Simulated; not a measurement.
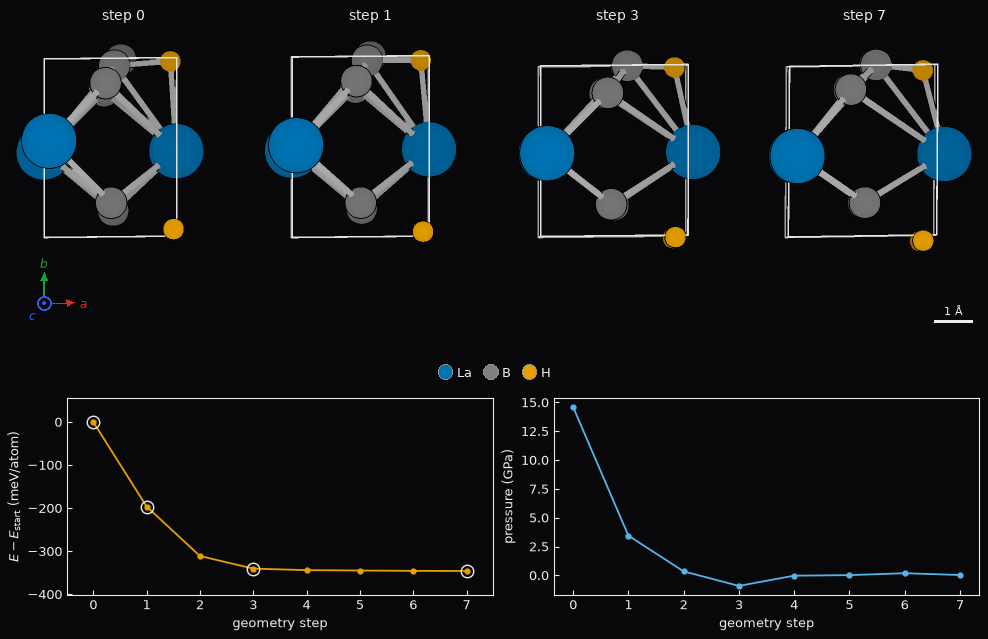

Frames of a relaxation of crystalline LaB3H (a generated structure, set up in P1) (coarse preliminary run), marked on the history of the run. The picture is a ball-and-stick view of the cell of the calculation, seen along the c axis.

All numbers below come from DFT PBE, scalar-relativistic, plane waves, PAW.

Input file:
```yaml
crystal:
  lattice:
    - [-0.0524996461, 3.5825921548, 0.0187203739]
    - [-0.0087230077, 0.0249767039, 4.8195689428]
    - [6.1679334861, -0.0896177364, -0.0111604895]
  atoms:
    - { symbol: La, position: [0.0364305131, 0.5409677309, 0.9894104026] }
    - { symbol: La, position: [-0.0044640689, 0.4760213643, 0.5178482898] }
    - { symbol: B, position: [0.519272376, 0.1472984962, 0.2198892303] }
    - { symbol: B, position: [0.504395174, 0.1904538038, 0.7284667455] }
    - { symbol: B, position: [0.4504970829, 0.8159498794, 0.2314566197] }
    - { symbol: B, position: [0.4624139705, 0.8607374118, 0.7574613523] }
    - { symbol: B, position: [0.5283309764, -0.0414935319, 0.5309288399] }
    - { symbol: B, position: [0.5775755261, -0.0084358845, 0.0229081195] }
    - { symbol: H, position: [-0.0251165869, 0.0392707701, -0.00051784] }
    - { symbol: H, position: [0.9506650368, -0.02077004, 0.5021482405] }
basis:
  ecutwfc: 420
kpoints:
  mp_grid: { grid: [6, 4, 4] }
hamiltonian:
  xc: pbe
scf:
  occupations: { method: gaussian, width: 0.2 }
  lower_state_search: "off"
output:
  forces: true
  stress: true
  eigenvalues: true
relax:
  adjacent_minimum: "off"
  f_tol: 0.025
  max_steps: 60
  cell: { stress_tol: 0.25 }
```

Launched with:
```bash
dft run input.yaml --threads 1 --pin off --max-ram 2560MiB --backend cpu --events-out ev --progress --plain --runs-dir out
```

**What happens along the run?**

The run was cut off at its time limit before the relaxation converged, so the last structure is only a point on the way. The atom that moves furthest relative to the cell is H9 (0.43 Å along [−1 −1 0]). Largest moves by element: H 0.43 Å, B 0.39 Å, La 0.32 Å. The drawn cell changes as follows: a 3.583 → 4.005 Å (+11.8 %), b 4.820 → 4.603 Å (−4.5 %), c 6.169 → 6.273 Å (+1.7 %), α 90.2° → 90.0°, β 91.7° → 90.1°, γ 89.4° → 88.7°; the volume changes by +8.6 %. Among the contacts that change: La1–B5 2.916 → 3.467 Å, La1–B6 2.904 → 3.453 Å, La1–B5 (another image) 4.055 → 3.510 Å, La2–B5 3.990 → 3.510 Å. Bond angles that change, for instance: La1–H9–B8 85.7° → 110.9°, La2–H10–La2 171.2° → 151.0°, La1–B3–La2 106.3° → 126.2°. The space group stays P1 (No. 1). After 7 geometry steps the energy has fallen by 346 meV per atom. The largest force component goes from 7.3 to 0.043 eV/Å. The pressure goes from 14.60 to 0.03 GPa. Cost: 5.8 min on 1 thread of Arm Neoverse N1, with other jobs on the host, peak memory 0.42 GiB. From step 0 to 1: La2 moves most (0.20 Å), volume +5.8 %, energy −196 meV per atom. From step 1 to 3: B7 moves most (0.25 Å), volume +2.9 %, energy −144 meV per atom. From step 3 to 7: B6 moves most (0.18 Å), volume −0.2 %, energy −5.5 meV per atom.
